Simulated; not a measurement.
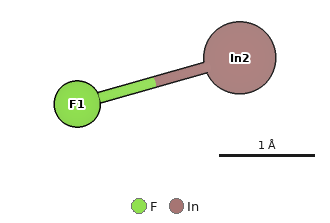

**Figure 1.** The input geometry (ball-and-stick view, seen at a tilt; atoms are numbered from 1 in the order of the input). Sticks mark near contacts. Bond lengths as drawn: F–In 1.96 Å.

Run report: InF, geometry relaxation

InF, computed with wB97X-V/def2-SVP, RKS, core potentials def2-SVP.

Figures and captions count atoms from 1; the log counts them from 0 in places.

What the program printed:
```
The last accepted step is kept in runs//last_step.txt (removed where the run ends without a failure and the disk answers)
Functional definition: wB97X-V
  name "wB97X-V"
  parameter omega = 0.3/bohr
  parameter cx = 0.167
  parameter cx1 = 0.603
  parameter cx2 = 1.194
  parameter css0 = 0.556
  parameter css1 = -0.257
  parameter cos0 = 1.219
  parameter cos1 = -1.850
  parameter b = 6.0
  parameter c = 0.01
  exchange = spin_sum(e_x_unif_sr(omega)*poly(b97_u_x, 1 - cx, cx1, cx2)) + cx*exact_x_sr(omega) + exact_x_lr(omega)
  correlation = spin_sum(e_c_pw_same_spin*poly(b97_u_same, css0, css1))
      + integral(e_c_pw_opposite_spin*poly(b97_u_opposite, cos0, cos1)) + vv10(b, c)
512 factors; integrals over basis functions are off by at most 1.7e-4 eV
130 factors; integrals over basis functions are off by at most 3.7e-6 eV
mean field evaluation 1: about -7885.0311 eV, gradient 4.0e1 eV
mean field evaluation 2: about -7880.6352 eV, gradient 6.9e1 eV
mean field evaluation 4: about -7888.2041 eV, gradient 5.0e-1 eV
mean field evaluation 8: about -7888.2032 eV, gradient 6.6e-3 eV
mean field -7888.20322890 eV, -289.8861218458 hartree, gradient 4.0e-5 eV, S^2 0.000000; 0 other end points of the search recorded, 0 dependent functions left out
the calculation of the forces begins
reference -7888.20322731 eV, -289.8861217875 hartree; 15, 15 occupied and 25, 25 virtual orbitals, 512 factors
relax step   1: F+E_penalty+E_count = -7888.20322890 eV  Δ(F+E_penalty+E_count) = +0.000e0 eV  max|allowed force component| = 5.445e-1 eV/Å  Δτ_max = 0.0000 Å  (24 SCF iters, accepted)
these checks for a lower state are left out or cut short: starts, cluster_reference, orbital_swaps, neighbouring_geometries, increment
512 factors; integrals over basis functions are off by at most 1.7e-4 eV
130 factors; integrals over basis functions are off by at most 3.7e-6 eV
mean field evaluation 16: about -7888.2133 eV, gradient 3.1e-3 eV
mean field -7888.21080911 eV, -289.8864004136 hartree, gradient 5.2e-6 eV, S^2 0.000000; 0 other end points of the search recorded, 0 dependent functions left out
the calculation of the forces begins
reference -7888.21080753 eV, -289.8864003554 hartree; 15, 15 occupied and 25, 25 virtual orbitals, 512 factors
relax step   2: F+E_penalty+E_count = -7888.21080911 eV  Δ(F+E_penalty+E_count) = -7.580e-3 eV  max|allowed force component| = 5.053e-2 eV/Å  Δτ_max = 0.0122 Å  (29 SCF iters, accepted)
these checks for a lower state are left out or cut short: starts, cluster_reference, orbital_swaps, neighbouring_geometries, increment
512 factors; integrals over basis functions are off by at most 1.7e-4 eV
130 factors; integrals over basis functions are off by at most 3.7e-6 eV
mean field -7888.21088037 eV, -289.8864030324 hartree, gradient 8.3e-5 eV, S^2 0.000000; 0 other end points of the search recorded, 0 dependent functions left out
the calculation of the forces begins
reference -7888.21087879 eV, -289.8864029742 hartree; 15, 15 occupied and 25, 25 virtual orbitals, 512 factors
relax step   3: F+E_penalty+E_count = -7888.21088037 eV  Δ(F+E_penalty+E_count) = -7.126e-5 eV  max|allowed force component| = 7.868e-4 eV/Å  Δτ_max = 0.0013 Å  (20 SCF iters, accepted)
512 factors; integrals over basis functions are off by at most 1.7e-4 eV
130 factors; integrals over basis functions are off by at most 3.7e-6 eV
mean field evaluation 32: about -7888.2005 eV, gradient 1.4e0 eV
```

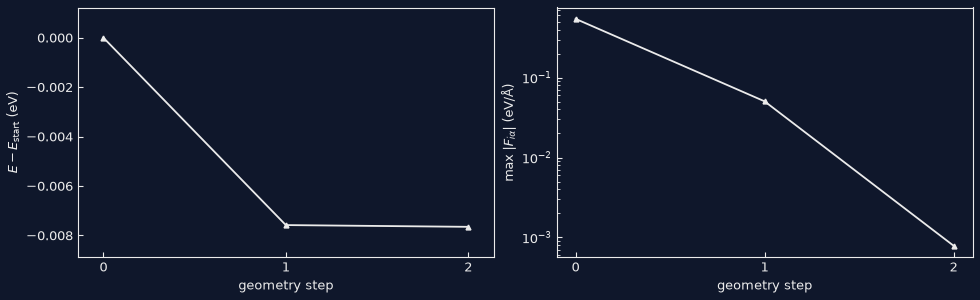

**Figure 2.** Progress of the relaxation, step by step (the first geometry is step 0 here and step 1 in the log). The energy falls by 0.008 eV in 2 geometry steps. The largest force component goes from 0.54 to 0.00079 eV/Å. The largest moves after the best rigid fit, 0.014 Å, are those of F1 and In2. By element the largest moves are In 0.014 Å, F 0.014 Å. Among the contacts that change: F1–In2 1.963 → 1.990 Å. (Atoms are counted from 1 in the order of the input.)

```
mean field -7888.21088037 eV, -289.8864030324 hartree, gradient 8.3e-5 eV, S^2 0.000000; 1 other end points of the search recorded, 0 dependent functions left out
the calculation of the forces begins
reference -7888.21087879 eV, -289.8864029742 hartree; 15, 15 occupied and 25, 25 virtual orbitals, 512 factors
Total energy: -7888.21087879 eV, -289.8864029742 hartree
Atom 0 at    -0.129180    -2.448870     1.833325 Å, force     0.000267    -0.000085     0.000787 eV/Å
Atom 1 at    -0.765520    -2.247030    -0.040925 Å, force    -0.000267     0.000085    -0.000787 eV/Å
Dipole moment:    -0.183207     0.058111    -0.539609 e Å
```

Trajectory as extended XYZ (Å, eV, eV/Å), 3 frames, from step=1 to step=3:
```
2
Properties=species:S:1:pos:R:3:forces:R:3 step=1 energy=-7888.20323
F    -0.1335   -2.4475    1.8206    0.1849  -0.0586   0.5445
In   -0.7612   -2.2484   -0.0282   -0.1849   0.0586  -0.5445
2
Properties=species:S:1:pos:R:3:forces:R:3 step=2 energy=-7888.21081
F    -0.1296   -2.4487    1.8321    0.0172  -0.0054   0.0505
In   -0.7651   -2.2472   -0.0397   -0.0172   0.0054  -0.0505
2
Properties=species:S:1:pos:R:3:forces:R:3 step=3 energy=-7888.21088
F    -0.1292   -2.4489    1.8333    0.0003  -0.0001   0.0008
In   -0.7655   -2.2470   -0.0409   -0.0003   0.0001  -0.0008
```

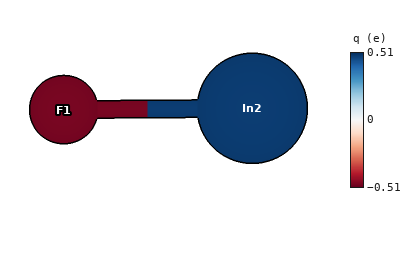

**Figure 3.** Mulliken charges, as the colour of each atom (ball-and-stick view, seen at a tilt; atoms are numbered from 1 in the order of the input). By element: F −0.48 and In +0.48 e.

The run was set up as follows.

The input:
```yaml
crystal:
  periodic: [false, false, false]
  atoms:
    - symbol: F
      position_ang: [-0.133500, -2.447500, 1.820600]
    - symbol: In
      position_ang: [-0.761200, -2.248400, -0.028200]
basis:
  gaussian:
    orbitals: def2-SVP
hamiltonian:
  xc: {name: wB97X-V}
relax: {}
```

Launched with:
```bash
dft run in.yaml --threads 1 --pin off --max-ram 3480MiB --events-out events.jsonl --progress --plain --runs-dir runs
```

Key numbers:

| quantity | value |
| --- | --- |
| outcome | converged |
| total energy | −289.886403 hartree |
| basis functions | 40 |
| largest force | 0.001 eV/Å |
| SCF solution under orbital rotations | stable |
| dipole moment | 2.75 D |
| hardware | 1 thread of Arm Neoverse V2, 24 GiB of memory available, shared host |
| wall time | 9.9 s |
| peak memory | 0.12 GiB |
